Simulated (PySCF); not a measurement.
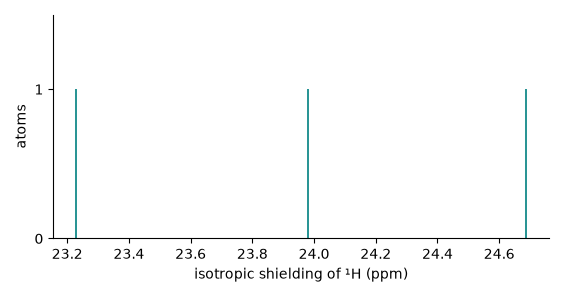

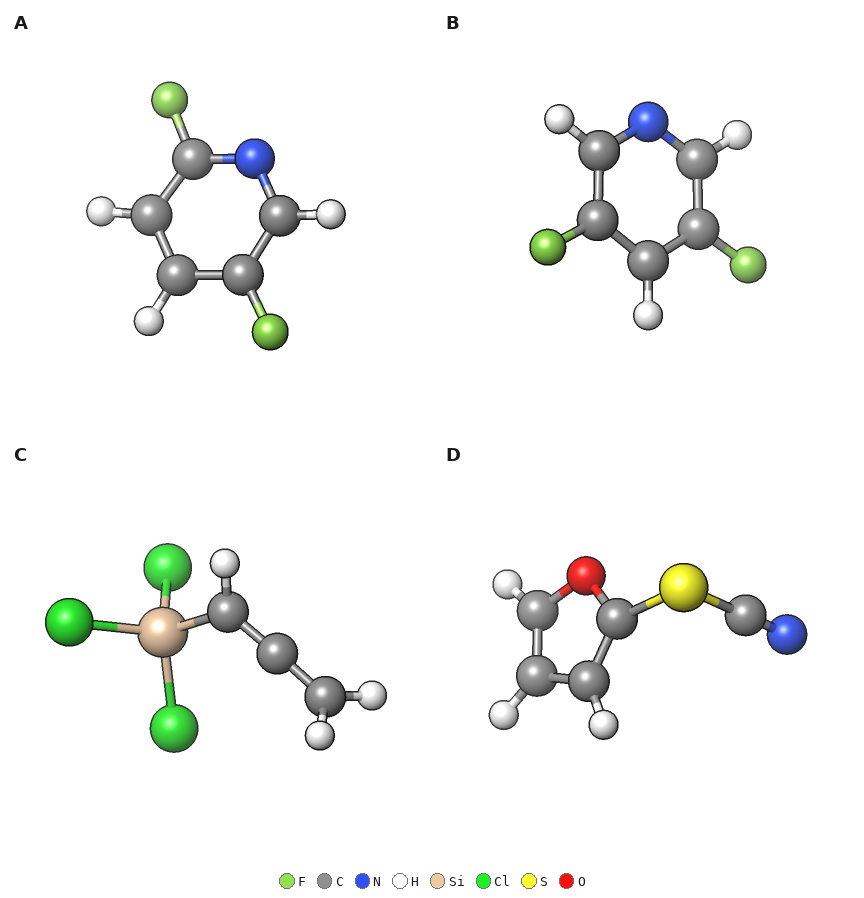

The sticks are computed shieldings of one of the molecules, for one fixed geometry (GFN2-xTB) with near-equal lines merged to their mean. Low shielding means a high chemical shift. Method: GIAO PBE0/pcSseg-1 NMR shielding, non-relativistic, gas phase (PySCF 2.14.0).

Match the spectrum to a structure.

Answer. A, `Fc1ccc(F)nc1`. Its 3 H atoms give lines at 23.23, 23.98, 24.69 ppm.

Cost: 4 timed runs behind this (PBE0/pcSseg-1 NMR shielding; inputs of 10 to 11 atoms) took 11 to 16 s of wall time each, on one thread (processor not recorded).
